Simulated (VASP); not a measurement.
# Geometry relaxation of AlGa7As8 (part 1 of 3)

System: AlGa7As8 (F-43m, 16 atoms in the cell).
Method: Kohn-Sham DFT of a periodic cell, PBEsol, VASP PAW PBE potentials, recommended, no spin polarisation (VASP 6.6.1).

The structure was built on a prototype by a generator; it need not be a known phase.

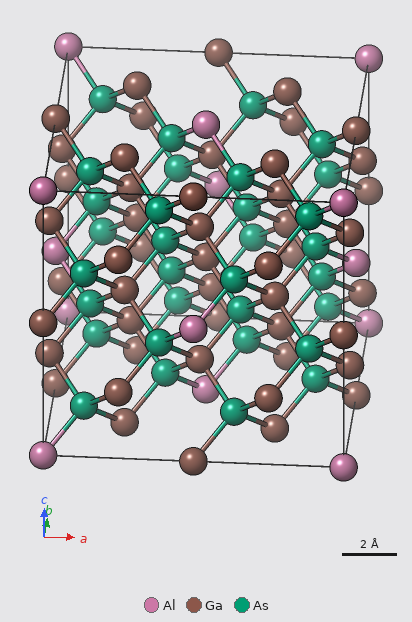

Fig. 1: The input geometry (ball-and-stick view of the cell 4 times as large as that of the calculation, set on its symmetry axes, seen at an oblique angle). An atom can appear more than once, as a periodic image. Near neighbours in the periodic cell (some may lie outside the picture): Al has 4 As at 2.45 Å; Ga has 4 As at 2.45 Å; As has 1 Al at 2.45 Å and 3 Ga at 2.45 Å; As has 4 Ga at 2.45 Å.

INCAR
```
SYSTEM = AlGa7As8
PREC = Accurate
ENCUT = 600
EDIFF = 1E-7
ISMEAR = 0
SIGMA = 0.03
LREAL = .FALSE.
LASPH = .TRUE.
NELM = 80
ALGO = Normal
ISIF = 3
LWAVE = .FALSE.
LCHARG = .FALSE.
GGA = PS
IBRION = 2
NSW = 90
EDIFFG = -0.005
KPAR = 4
```

KPOINTS
```
regular mesh
0
G
  6 6 6
  0 0 0
```

POSCAR
```
AlGa7As8                                
1.0
   -5.6656762669      5.6656762669      0.0000000000
   -5.6656762669     -0.0000000000      5.6656762669
   -0.0000000000      5.6656762669      5.6656762669
  Al              Ga              As            
     1     7     8
Direct
     1.0000000000000000    0.0000000000000000    0.0000000000000000
     0.5001198036288883    0.9998801963711117    0.9998801963711117
     0.9998801963711117    0.5001198036288883    0.9998801963711117
     0.9998801963711117    0.9998801963711117    0.5001198036288883
     0.5001198036288883    0.5001198036288883    0.9998801963711117
     0.5001198036288883    0.9998801963711117    0.5001198036288883
     0.9998801963711117    0.5001198036288883    0.5001198036288883
     0.5000000000000000    0.5000000000000000    0.5000000000000000
     0.8749736163886410    0.8749736163886410    0.3750791508340769
     0.3750049078722244    0.8749852763833268    0.3750049078722244
     0.8749852763833268    0.3750049078722244    0.3750049078722244
     0.8749736163886410    0.8749736163886410    0.8749736163886410
     0.3750049078722244    0.3750049078722244    0.3750049078722244
     0.3750791508340769    0.8749736163886410    0.8749736163886410
     0.8749736163886410    0.3750791508340769    0.8749736163886410
     0.3750049078722244    0.3750049078722244    0.8749852763833268
```

Run as:
```bash
cat potpaw_PBE.64/Al/POTCAR potpaw_PBE.64/Ga_d/POTCAR potpaw_PBE.64/As/POTCAR > POTCAR
mpirun -np 4 vasp_std > vasp.out
```

OSZICAR
```
N       E                     dE             d eps       ncg     rms          rms(c)
DAV:   1     0.143302291224E+04    0.14330E+04   -0.61956E+04  2864   0.247E+03
DAV:   2     0.244313597197E+03   -0.11887E+04   -0.11457E+04  2600   0.727E+02
DAV:   3    -0.483599602635E+02   -0.29267E+03   -0.28070E+03  3168   0.223E+02
DAV:   4    -0.737288835284E+02   -0.25369E+02   -0.25022E+02  2888   0.623E+01
DAV:   5    -0.753034748181E+02   -0.15746E+01   -0.15673E+01  3584   0.164E+01    0.859E+00
DAV:   6    -0.739414119716E+02    0.13621E+01   -0.26413E+00  3656   0.141E+01    0.479E+00
DAV:   7    -0.736894578538E+02    0.25195E+00   -0.12949E+00  3104   0.407E+00    0.136E+00
DAV:   8    -0.736841233699E+02    0.53345E-02   -0.22097E-01  2920   0.419E+00    0.379E-01
DAV:   9    -0.736855228390E+02   -0.13995E-02   -0.27049E-02  3224   0.182E+00    0.120E-01
DAV:  10    -0.736861923329E+02   -0.66949E-03   -0.64427E-03  3560   0.725E-01    0.852E-02
DAV:  11    -0.736864663907E+02   -0.27406E-03   -0.12963E-03  2968   0.246E-01    0.322E-02
DAV:  12    -0.736865435923E+02   -0.77202E-04   -0.20940E-04  2888   0.249E-01    0.753E-03
DAV:  13    -0.736865497763E+02   -0.61840E-05   -0.64424E-05  4136   0.737E-02    0.446E-03
DAV:  14    -0.736865501552E+02   -0.37886E-06   -0.74880E-06  3000   0.178E-02    0.216E-03
DAV:  15    -0.736865503914E+02   -0.23615E-06   -0.92671E-07  3032   0.886E-03    0.106E-03
DAV:  16    -0.736865505719E+02   -0.18059E-06   -0.13024E-07  1704   0.411E-03    0.274E-04
DAV:  17    -0.736865505451E+02    0.26816E-07   -0.38622E-08  1656   0.237E-03
   1 F= -.73686551E+02 E0= -.73686551E+02  d E =-.736866E+02
       N       E                     dE             d eps       ncg     rms          rms(c)
DAV:   1    -0.736865806639E+02   -0.30092E-04   -0.19655E-03  3632   0.237E-01    0.321E-02
DAV:   2    -0.736865641827E+02    0.16481E-04   -0.13167E-04  3264   0.946E-02    0.144E-02
DAV:   3    -0.736865583662E+02    0.58165E-05   -0.17503E-05  3776   0.273E-02    0.332E-03
DAV:   4    -0.736865576504E+02    0.71579E-06   -0.34678E-06  2800   0.226E-02    0.129E-03
DAV:   5    -0.736865576057E+02    0.44725E-07   -0.59996E-07  2408   0.919E-03
   2 F= -.73686558E+02 E0= -.73686558E+02  d E =-.706054E-05
```

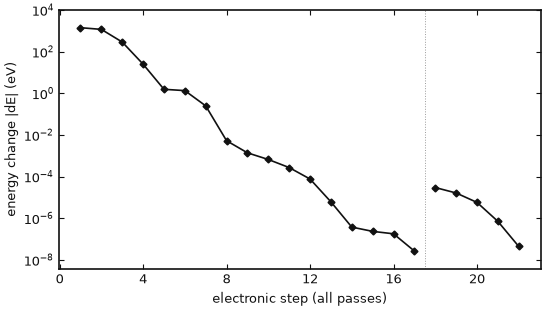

Fig. 2: Convergence of the self-consistent field: energy change |dE| against the electronic step. Each stretch between dotted lines is the SCF of one geometry step of a relaxation. The 2 ionic steps take 5 to 17 electronic steps each.

Parts of OUTCAR
```
SYSTEM = AlGa7As8
   PREC = Accurate
   ENCUT = 600
   EDIFF = 1E-7
   ISMEAR = 0
   LREAL = .FALSE.
   LASPH = .TRUE.
   NELM = 80
   ISIF = 3
   GGA = PS
   IBRION = 2
   NSW = 90
   EDIFFG = -0.005

 ion  position               nearest neighbor table
   1  0.000  0.000  0.000-  12 2.45  14 2.45   9 2.45  15 2.45
   2  0.500  1.000  1.000-  14 2.45  12 2.45  10 2.45  16 2.45
   3  1.000  0.500  1.000-  15 2.45  12 2.45  11 2.45  16 2.45
   4  1.000  1.000  0.500-   9 2.45  12 2.45  11 2.45  10 2.45
   5  0.500  0.500  1.000-  14 2.45  15 2.45  13 2.45  16 2.45
   6  0.500  1.000  0.500-   9 2.45  14 2.45  13 2.45  10 2.45
   7  1.000  0.500  0.500-   9 2.45  15 2.45  13 2.45  11 2.45
   8  0.500  0.500  0.500-  10 2.45  11 2.45  13 2.45  16 2.45
   9  0.875  0.875  0.375-   4 2.45   6 2.45   7 2.45   1 2.45
  10  0.375  0.875  0.375-   8 2.45   4 2.45   6 2.45   2 2.45
  11  0.875  0.375  0.375-   8 2.45   4 2.45   7 2.45   3 2.45
  12  0.875  0.875  0.875-   2 2.45   3 2.45   4 2.45   1 2.45
  13  0.375  0.375  0.375-   8 2.45   6 2.45   7 2.45   5 2.45
  14  0.375  0.875  0.875-   2 2.45   5 2.45   6 2.45   1 2.45
  15  0.875  0.375  0.875-   3 2.45   5 2.45   7 2.45   1 2.45
  16  0.375  0.375  0.875-   8 2.45   3 2.45   5 2.45   2 2.45

  LATTYP: Found a face centered cubic cell.
 ALAT       =    11.3313525338

  Lattice vectors:

 A1 = (  -5.6656762669,   5.6656762669,   0.0000000000)
 A2 = (  -5.6656762669,   0.0000000000,   5.6656762669)
 A3 = (   0.0000000000,   5.6656762669,   5.6656762669)

Analysis of symmetry for initial positions (statically):
=====================================================================
 Subroutine PRICEL returns:
 Original cell was already a primitive cell.

 Routine SETGRP: Setting up the symmetry group for a
 face centered cubic supercell.

 Subroutine GETGRP returns: Found 24 space group operations
 (whereof 24 operations were pure point group operations)
 out of a pool of 48 trial point group operations.

The static configuration has the point symmetry T_d .

Analysis of symmetry for dynamics (positions and initial velocities):
=====================================================================
 Subroutine PRICEL returns:
 Original cell was already a primitive cell.

 Routine SETGRP: Setting up the symmetry group for a
 face centered cubic supercell.

 Subroutine GETGRP returns: Found 24 space group operations
 (whereof 24 operations were pure point group operations)
 out of a pool of 48 trial point group operations.

The dynamic configuration has the point symmetry T_d .

 Subroutine INISYM returns: Found 24 space group operations
 (whereof 24 operations are pure point group operations),
 and found     1 'primitive' translations

----------------------------------------------------------------------------------------

                                     Primitive cell

  volume of cell :     363.7351

  direct lattice vectors                    reciprocal lattice vectors
    -5.665676267  5.665676267  0.000000000    -0.088250718  0.088250718 -0.088250718
    -5.665676267  0.000000000  5.665676267    -0.088250718 -0.088250718  0.088250718
     0.000000000  5.665676267  5.665676267     0.088250718  0.088250718  0.088250718

  length of vectors
     8.012476217  8.012476217  8.012476217     0.152854728  0.152854728  0.152854728

  position of ions in fractional coordinates (direct lattice)
     0.000000000  0.000000000  0.000000000
     0.500119804  0.999880196  0.999880196
     0.999880196  0.500119804  0.999880196
     0.999880196  0.999880196  0.500119804
     0.500119804  0.500119804  0.999880196
     0.500119804  0.999880196  0.500119804
     0.999880196  0.500119804  0.500119804
     0.500000000  0.500000000  0.500000000
     0.874973616  0.874973616  0.375079151
     0.375004908  0.874985276  0.375004908
     0.874985276  0.375004908  0.375004908
     0.874973616  0.874973616  0.874973616
     0.375004908  0.375004908  0.375004908
     0.375079151  0.874973616  0.874973616
     0.874973616  0.375079151  0.874973616
     0.375004908  0.375004908  0.874985276

  ion indices of the primitive-cell ions
   primitive index   ion index
                 1           1
                 2           2
                 3           3
                 4           4
                 5           5
                 6           6
                 7           7
                 8           8
                 9           9
                10          10
                11          11
                12          12
                13          13
                14          14
                15          15
                16          16

----------------------------------------------------------------------------------------

 KPOINTS: regular mesh

Automatic generation of k-mesh.
 Grid dimensions read from file:
 generate k-points for:    6    6    6

 Generating k-lattice:

  Cartesian coordinates                     Fractional coordinates (reciprocal lattice)
    -0.014708453  0.014708453 -0.014708453     0.166666667  0.000000000  0.000000000
    -0.014708453 -0.014708453  0.014708453     0.000000000  0.166666667  0.000000000
     0.014708453  0.014708453  0.014708453     0.000000000  0.000000000  0.166666667

  Length of vectors
     0.025475788  0.025475788  0.025475788

  Shift w.r.t. Gamma in fractional coordinates (k-lattice)
     0.000000000  0.000000000  0.000000000

 Subroutine IBZKPT returns following result:
 ===========================================

 Found     16 irreducible k-points:

 Following reciprocal coordinates:
            Coordinates               Weight
  0.000000  0.000000  0.000000      1.000000
  0.166667  0.000000  0.000000      8.000000
  0.333333  0.000000  0.000000      8.000000
  0.500000  0.000000  0.000000      4.000000
  0.166667  0.166667  0.000000      6.000000
  0.333333  0.166667  0.000000     24.000000
  0.500000  0.166667  0.000000     24.000000
 -0.333333  0.166667  0.000000     24.000000
 -0.166667  0.166667  0.000000     12.000000
  0.333333  0.333333  0.000000      6.000000
  0.500000  0.333333  0.000000     24.000000
 -0.333333  0.333333  0.000000     12.000000
  0.500000  0.500000  0.000000      3.000000
  0.500000  0.333333  0.166667     24.000000
 -0.333333  0.333333  0.166667     24.000000
 -0.333333  0.500000  0.166667     12.000000
   k-points           NKPTS =     16   k-points in BZ     NKDIM =     16   number of bands    NBANDS=     80
   number of dos      NEDOS =    301   number of ions     NIONS =     16
   total plane-waves  NPLWV = 262144
   dimension x,y,z NGX =    64 NGY =   64 NGZ =   64
   dimension x,y,z NGXF=   128 NGYF=  128 NGZF=  128
   ions per type =               1   7   8
   NGX,Y,Z   is equivalent  to a cutoff of  13.28, 13.28, 13.28 a.u.
   NGXF,Y,Z  is equivalent  to a cutoff of  26.56, 26.56, 26.56 a.u.
 SYSTEM =  AlGa7As8
   PREC   = accura    normal or accurate (medium, high low for compatibility)
   ISTART =      0    job   : 0-new  1-cont  2-samecut
   ICHARG =      2    charge: 1-file 2-atom 10-const
   ISPIN  =      1    spin polarized calculation?
   LNONCOLLINEAR =      F non collinear calculations
   LSORBIT =      F    spin-orbit coupling
   LASPH  =      T    aspherical Exc in radial PAW
   ENCUT  =  600.0 eV  44.10 Ry    6.64 a.u.  16.00 16.00 16.00*2*pi/ulx,y,z
   NELM   =     80;   NELMIN=  2; NELMDL= -5     # of ELM steps
   EDIFF  = 0.1E-06   stopping-criterion for ELM
   LREAL  =      F    real-space projection
   EDIFFG = -.5E-02   stopping-criterion for IOM
   NSW    =     90    number of steps for IOM
   IBRION =      2    ionic relax: 0-MD 1-quasi-New 2-CG
   NFREE  =      1    steps in history (QN), initial steepest desc. (CG)
   ISIF   =      3    stress and relaxation
   ISYM   =      2    0-nonsym 1-usesym 2-fastsym
   POTIM  = 0.5000    time-step for ionic-motion
   TEBEG  =    0.0;   TEEND  =   0.0 temperature during run
   PSTRESS=    0.0 pullay stress
   NELECT =     134.0000    total number of electrons
   NUPDOWN=      -1.0000    fix difference up-down
   EMIN   =  10.00;   EMAX   =-10.00  energy-range for DOS
   EFERMI =   0.00;   METHOD = LEGACY
   ISMEAR =     0;   SIGMA  =   0.03  broadening in eV -4-tet -1-fermi 0-gaus
   EFERMI_NEDOS =   21; number of points for ismear=-14 and -15
   IALGO  =     38    algorithm
   IMIX   =      4    mixing-type and parameters
     AMIX     =   0.40;   BMIX     =  1.00
     AMIX_MAG =   1.60;   BMIX_MAG =  1.00
  volume/ion in A,a.u.               =      22.73       153.41
  Fermi-wavevector in a.u.,A,eV,Ry     =   1.173585  2.217755 18.739339  1.377303
  Thomas-Fermi vector in A             =   2.309996
   LORBIT       =      0    0 simple, 1 ext, 2 COOP (PROOUT), +10 PAW based schemes
   GGA     = PS    functional components
   LHFCALC =     F    Hartree Fock is set to
   AEXX    =    0.0000 exact exchange contribution
   IVDW    =     0    specifies the selected vdW correction
   LEPSILON=     F    determine dielectric tensor
   LRPA    =     F    only Hartree local field effects (RPA)
 conjugate gradient relaxation of ions
 non-spin polarized calculation
 Gauss-broadening in eV      SIGMA  =   0.03
  energy-cutoff  :      600.00
  volume of cell :      363.74
 maximum number of plane-waves:     12194
   NGX = 33   NGY = 33   NGZ = 33

--------------------------------------- Ionic step        1  -------------------------------------------

 number of electron     134.0000072 magnetization

 Free energy of the ion-electron system (eV)
  ---------------------------------------------------
  ext. energy  EPLUGINS =         0.00000000
  ---------------------------------------------------
  free energy    TOTEN  =       -73.68655055 eV

  energy without entropy =      -73.68655055  energy(sigma->0) =      -73.68655055
```

Time and hardware: the PBEsol cell relaxation behind this (16 atoms in its input) took 4 min (wall time) on 4 MPI ranks of AMD EPYC 9R14 (Zen 4). The host was shared, so the time is rough.
